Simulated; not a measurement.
System: TaGe3, space group P4/mmm (No. 123), 4 atoms in the cell.

Space group P4/mmm (No. 123). a = 4.553 Å, b = 4.553 Å, c = 3.358 Å, α = 90.00°, β = 90.00°, γ = 90.00°
| atom | site | symmetry | x | y | z |
| --- | --- | --- | --- | --- | --- |
| Ta | 1a | 4/mmm | 0.0000 | 0.0000 | 0.0000 |
| Ge | 2e | mmm. | 0.0000 | 0.5000 | 0.5000 |
| Ge | 1c | 4/mmm | 0.5000 | 0.5000 | 0.0000 |

Method: DFT PBE, scalar-relativistic, plane waves, PAW, no spin polarisation, 12×12×12 k mesh, 420 eV cutoff.

Predict the main features of the band structure. The path is Γ–X–M–Γ–Z–R–A–Z|X–R|M–A.

A metal: 4 bands cross the Fermi level along this path. Bands cross the Fermi level on X–M, M–Γ, Γ–Z, Z–R, R–A, A–Z, X–R and M–A, and not on Γ–X. At Γ the nearest levels lie 0.41 eV below and 0.89 eV above the Fermi level.

The structure is an invented one, so it need not be a known or stable phase. The starting guess was a poor one. Spin-orbit coupling is left out, which matters for Ta.

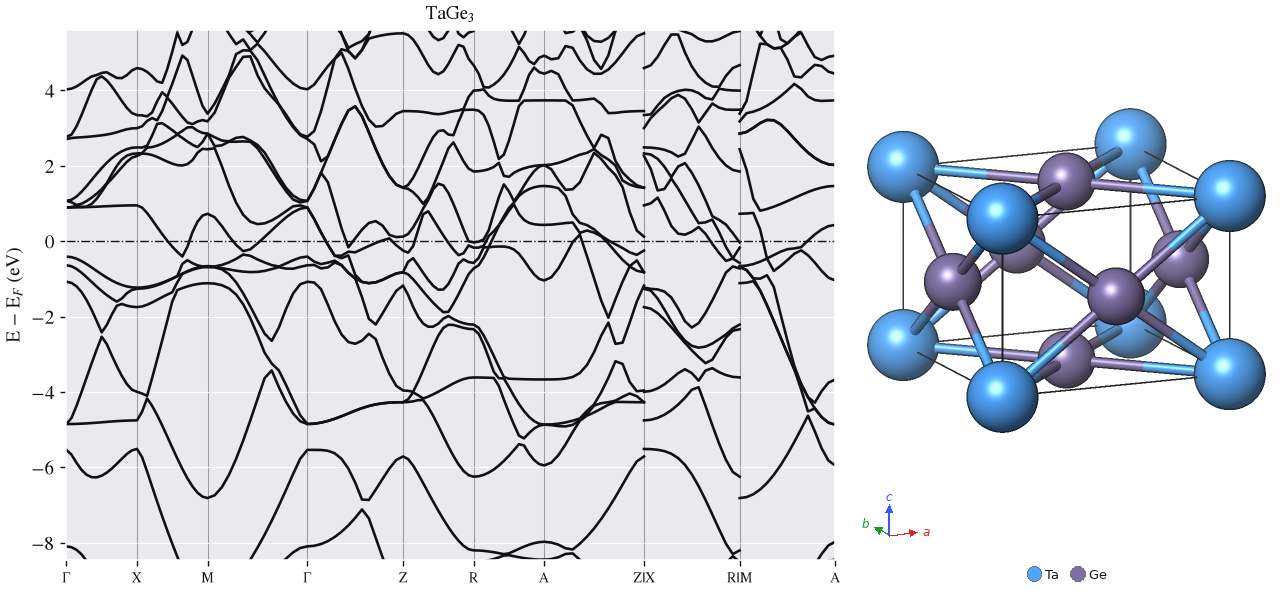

Band structure, beside the structure. Energies are counted from the Fermi level.

Timing: the PBE single point behind this (4 atoms in its input) took 54 s of wall time on one thread of Intel Xeon 6975P-C (Granite Rapids), with a peak memory of 0.8 GiB. The host was shared, so the time is rough. The program was a development build.
